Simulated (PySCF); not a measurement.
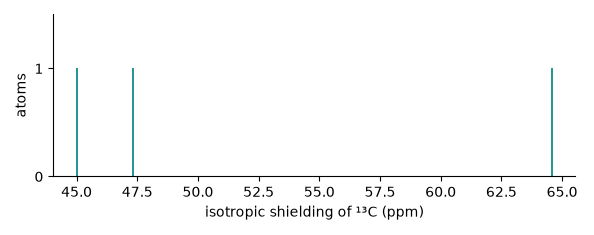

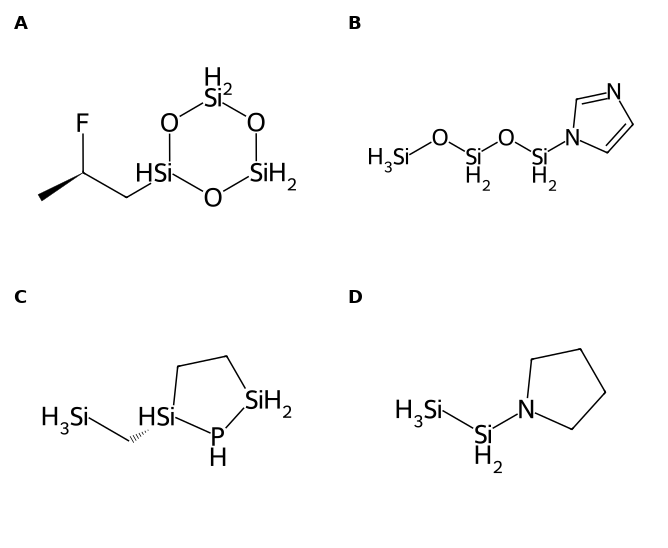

The sticks are computed shieldings of one of the molecules, for one fixed geometry (GFN2-xTB) with near-equal lines merged to their mean. Low shielding means a high chemical shift. Method: GIAO PBE0/pcSseg-1 NMR shielding, non-relativistic, gas phase (PySCF 2.14.0).

> Match the spectrum to a structure.

B, `[SiH3]O[SiH2]O[SiH2]n1ccnc1`. Its 3 C atoms give lines at 45.0, 47.3, 64.6 ppm.

The geometry is semi-empirical. Around P, Si such bond lengths and angles can be off by a tenth of an ångström or more and by several degrees, and values that hang on the shape move with them.

Cost: 4 timed runs behind this (PBE0/pcSseg-1 NMR shielding; inputs of 20 to 21 atoms) took 31 to 64 s of wall time each, on one thread (processor not recorded).
